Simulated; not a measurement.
C6Ge: geometry relaxation

C6Ge, SMILES [C]=C=C=C=C=[C]=[Ge], computed with RKS PBE-D4/def2-SVP.

The geometry comes from this level: GFN2-xTB.

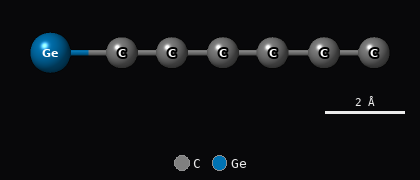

The structure as given in the input (ball-and-stick view, seen on its broad side). Sticks mark near contacts.

## Input file
```yaml
crystal:
  periodic: [false, false, false]
  atoms:
    - { symbol: C, position_ang: [0.0, 0.0, -3.91012] }
    - { symbol: C, position_ang: [0.0, 0.0, -2.64225] }
    - { symbol: C, position_ang: [0.0, 0.0, -1.33889] }
    - { symbol: C, position_ang: [0.0, 0.0, -0.0816] }
    - { symbol: C, position_ang: [0.0, 0.0, 1.21029] }
    - { symbol: C, position_ang: [0.0, 0.0, 2.47735] }
    - { symbol: Ge, position_ang: [0.0, 0.0, 4.28521] }
basis:
  gaussian: { orbitals: def2-SVP }
hamiltonian:
  xc: pbe
  dispersion: d4
relax:
  f_tol: 0.03
  max_steps: 200
```

Run as:
```bash
dft run input.yaml --threads 4 --pin off --max-ram 10240MiB --backend cpu --events-out ev --progress --plain --runs-dir out
```

## Log
```
The last accepted step is kept in [file] (removed where the run ends without a failure and the disk answers)
Engine: dft, aarch64-unknown-linux-gnu
Functional definition: PBE
  parameter kappa = 0.804
  parameter beta = 0.06672455060314922
  exchange = pbe_x(kappa = kappa, mu = beta*pi^2/3)
  correlation = pbe_c(beta = beta)
1299 factors; their error is unknown
mean field evaluation 1: about -62689.6391 eV, gradient 6.3e1 eV
mean field evaluation 2: about -62393.0242 eV, gradient 2.1e2 eV
mean field evaluation 4: about -62693.9722 eV, gradient 4.9e1 eV
mean field evaluation 8: about -62704.5940 eV, gradient 4.2e0 eV
mean field evaluation 16: about -62704.5750 eV, gradient 4.4e-2 eV
mean field evaluation 32: about -62697.6525 eV, gradient 9.2e-4 eV
mean field -62704.57499931 eV, -2304.3506285370 hartree, gradient 4.4e-5 eV, S^2 0.000000; 3 other end points of the search recorded, 0 dependent functions left out
the calculation of the forces begins
reference -62704.57502975 eV, -2304.3506296559 hartree; 34, 34 occupied and 82, 82 virtual orbitals, 1299 factors
relax step   1: F+E_penalty+E_count = -62704.77529637 eV  Δ(F+E_penalty+E_count) = +0.000e0 eV  max|allowed force component| = 2.296e0 eV/Å  Δτ_max = 0.0000 Å  (124 SCF iters, accepted)
these checks for a lower state are left out or cut short: starts, cluster_reference, orbital_swaps, neighbouring_geometries, increment
1299 factors; their error is unknown
mean field -62704.66000410 eV, -2304.3537524057 hartree, gradient 2.2e-5 eV, S^2 0.000000; 0 other end points of the search recorded, 0 dependent functions left out
the calculation of the forces begins
reference -62704.66003460 eV, -2304.3537535263 hartree; 34, 34 occupied and 82, 82 virtual orbitals, 1299 factors
relax step   2: F+E_penalty+E_count = -62704.85826226 eV  Δ(F+E_penalty+E_count) = -8.297e-2 eV  max|allowed force component| = 4.049e-1 eV/Å  Δτ_max = 0.0508 Å  (35 SCF iters, accepted)
these checks for a lower state are left out or cut short: starts, cluster_reference, orbital_swaps, neighbouring_geometries, increment
1299 factors; their error is unknown
mean field evaluation 64: about -62704.6625 eV, gradient 1.7e-5 eV
mean field -62704.66245708 eV, -2304.3538425510 hartree, gradient 1.7e-5 eV, S^2 0.000000; 0 other end points of the search recorded, 0 dependent functions left out
the calculation of the forces begins
reference -62704.66248757 eV, -2304.3538436716 hartree; 34, 34 occupied and 82, 82 virtual orbitals, 1299 factors
relax step   3: F+E_penalty+E_count = -62704.86044367 eV  Δ(F+E_penalty+E_count) = -2.181e-3 eV  max|allowed force component| = 4.565e-2 eV/Å  Δτ_max = 0.0080 Å  (37 SCF iters, accepted)
these checks for a lower state are left out or cut short: starts, cluster_reference, orbital_swaps, neighbouring_geometries, increment
1299 factors; their error is unknown
mean field -62704.66248209 eV, -2304.3538434699 hartree, gradient 4.3e-5 eV, S^2 0.000000; 0 other end points of the search recorded, 0 dependent functions left out
the calculation of the forces begins
reference -62704.66251258 eV, -2304.3538445904 hartree; 34, 34 occupied and 82, 82 virtual orbitals, 1299 factors
relax step   4: F+E_penalty+E_count = -62704.86046714 eV  Δ(F+E_penalty+E_count) = -2.346e-5 eV  max|allowed force component| = 6.388e-3 eV/Å  Δτ_max = 0.0003 Å  (26 SCF iters, accepted)
```

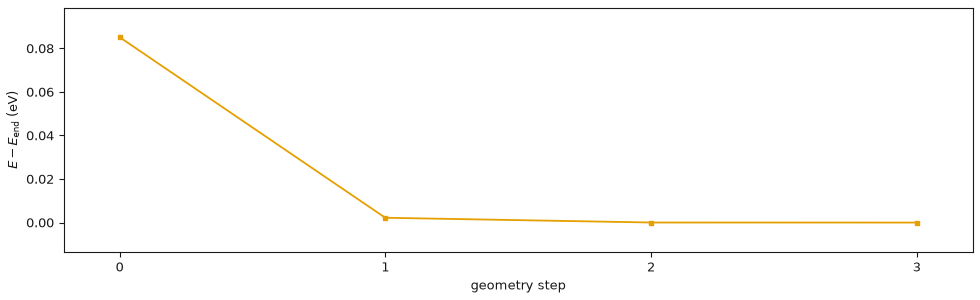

Progress of the relaxation, step by step (the first geometry is step 0 here and step 1 in the log).

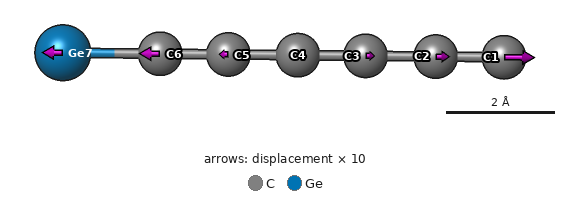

The starting structure with the displacements as pink arrows, magnified 10 times (ball-and-stick view, seen at a tilt). The two geometries are laid on each other by the best rigid fit. The largest move after the best rigid fit is that of C1, 0.059 Å. By element the largest moves are C 0.059 Å, Ge 0.040 Å. Distances before and after: C1–C2 1.268 → 1.300 Å, C3–C4 1.257 → 1.280 Å, C5–C6 1.267 → 1.289 Å, C4–C5 1.292 → 1.306 Å. Over 3 geometry steps the energy falls by 0.085 eV. Largest force component: 2.3 eV/Å at the start, 0.0064 eV/Å at the end. (Atoms are counted from 1 in the order of the input.)

```
1299 factors; their error is unknown
mean field -62704.66248209 eV, -2304.3538434699 hartree, gradient 4.3e-5 eV, S^2 0.000000; 1 other end points of the search recorded, 0 dependent functions left out
the calculation of the forces begins
reference -62704.66251258 eV, -2304.3538445904 hartree; 34, 34 occupied and 82, 82 virtual orbitals, 1299 factors
Total energy: -62704.86049763 eV, -2304.3611204067 hartree
Atom 0 at     0.000000     0.000000    -3.969222 Å, force     0.000000     0.000000     0.001018 eV/Å
Atom 1 at    -0.000000    -0.000000    -2.669323 Å, force    -0.000000    -0.000000     0.002894 eV/Å
Atom 2 at    -0.000000    -0.000000    -1.357240 Å, force    -0.000000    -0.000000    -0.005127 eV/Å
Atom 3 at    -0.000000    -0.000000    -0.076844 Å, force     0.000000     0.000000     0.005733 eV/Å
Atom 4 at    -0.000000     0.000000     1.228949 Å, force     0.000000    -0.000000    -0.005982 eV/Å
Atom 5 at     0.000000     0.000000     2.518143 Å, force     0.000000     0.000000     0.006388 eV/Å
Atom 6 at     0.000000    -0.000000     4.325526 Å, force    -0.000000    -0.000000    -0.004925 eV/Å
Dipole moment:    -0.000000     0.000000     1.695616 e Å
```

## Trajectory as extended XYZ (Å, eV, eV/Å), 4 frames, from step=1 to step=4
```
7
Properties=species:S:1:pos:R:3:forces:R:3 step=1 energy=-62704.77530
C     0.0000    0.0000   -3.9101    0.0000   0.0000  -2.2965
C     0.0000    0.0000   -2.6423    0.0000   0.0000   1.5250
C     0.0000    0.0000   -1.3389    0.0000   0.0000  -1.0367
C     0.0000    0.0000   -0.0816    0.0000   0.0000   0.6250
C     0.0000    0.0000    1.2103    0.0000   0.0000  -0.4537
C     0.0000    0.0000    2.4773    0.0000   0.0000   1.6222
Ge    0.0000    0.0000    4.2852    0.0000   0.0000   0.0146
7
Properties=species:S:1:pos:R:3:forces:R:3 step=2 energy=-62704.85826
C     0.0000    0.0000   -3.9610    0.0000   0.0000  -0.4049
C     0.0000    0.0000   -2.6673    0.0000   0.0000   0.3872
C     0.0000    0.0000   -1.3549    0.0000   0.0000  -0.2296
C     0.0000    0.0000   -0.0781    0.0000   0.0000   0.1921
C     0.0000    0.0000    1.2275    0.0000   0.0000  -0.2021
C     0.0000    0.0000    2.5128    0.0000   0.0000   0.2712
Ge    0.0000    0.0000    4.3209    0.0000   0.0000  -0.0140
7
Properties=species:S:1:pos:R:3:forces:R:3 step=3 energy=-62704.86044
C     0.0000    0.0000   -3.9690    0.0000   0.0000  -0.0251
C     0.0000    0.0000   -2.6695    0.0000   0.0000   0.0457
C     0.0000    0.0000   -1.3571    0.0000   0.0000  -0.0440
C     0.0000    0.0000   -0.0771    0.0000   0.0000   0.0429
C     0.0000    0.0000    1.2291    0.0000   0.0000  -0.0392
C     0.0000    0.0000    2.5179    0.0000   0.0000   0.0312
Ge    0.0000    0.0000    4.3256    0.0000   0.0000  -0.0115
7
Properties=species:S:1:pos:R:3:forces:R:3 step=4 energy=-62704.86047
C     0.0000    0.0000   -3.9692    0.0000   0.0000   0.0010
C     0.0000    0.0000   -2.6693    0.0000   0.0000   0.0029
C     0.0000    0.0000   -1.3572    0.0000   0.0000  -0.0051
C     0.0000    0.0000   -0.0768    0.0000   0.0000   0.0057
C     0.0000    0.0000    1.2289    0.0000   0.0000  -0.0060
C     0.0000    0.0000    2.5181    0.0000   0.0000   0.0064
Ge    0.0000    0.0000    4.3255    0.0000   0.0000  -0.0049
```

## Results in brief

| quantity | value |
| --- | --- |
| outcome | converged |
| total energy | −62704.8605 eV |
| mean-field energy | −62704.6625 eV |
| SCF solution under orbital rotations | stable |
| largest force (length of the vector) at the end | 0.006 eV/Å |
| hardware | 4 threads of Arm Neoverse N1, 98 GiB of memory available, shared host |
| wall time | 9.5 s (CPU time 35 s) |
| peak memory | 0.17 GiB |
